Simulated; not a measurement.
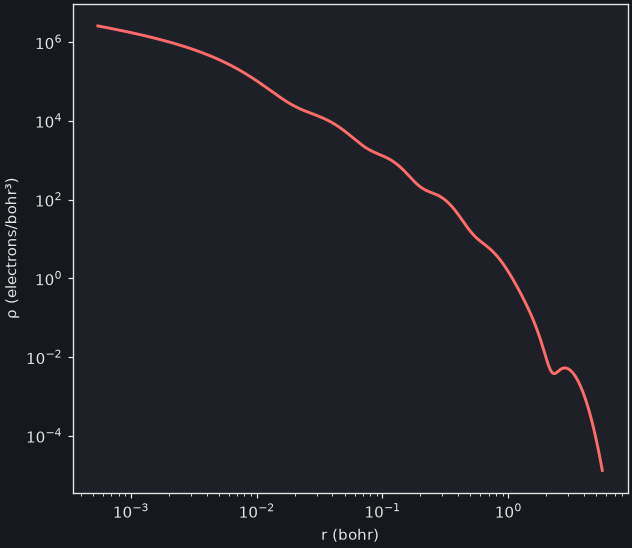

The U¹¹⁺ ion in the configuration [Xe] 4f14 5d10 6s2 7d1 (high spin). Level of theory: scalar-relativistic Kohn-Sham, r2SCAN, spin-polarised, spherical densities, finite nucleus. Computed with the in-house radial solver.

```
Z 92
configuration [Hg] 7d1
relativity scalar-relativistic
functional r2scan,r2scan
spin polarised
nucleus finite rms 5.8571 fm
c 137.035999084
```

The plot shows the electron density ρ(r) on a logarithmic scale.

Read the plot.

Answer. The density falls from 2.6×10⁶ electrons/bohr³ at the inner end (r = 0.00055 bohr) to 0.001 at r = 4.04 bohr, a common measure of the size of an atom or ion. The highest occupied orbital, 7d up (⟨r⟩ = 2.93 bohr, −75.8 eV), is also the most diffuse and sets the fall-off far out: over the last part drawn ln ρ falls by 2.9 per bohr, against 2√(−2ε) = 4.7 for the pure exponential. The steps in the slope mark the shells; the radial density has its minima at 0.017, 0.075, 0.21 and 2.2 bohr.

Timing: the run behind this took 0.33 s (wall time) on one thread (processor not recorded).
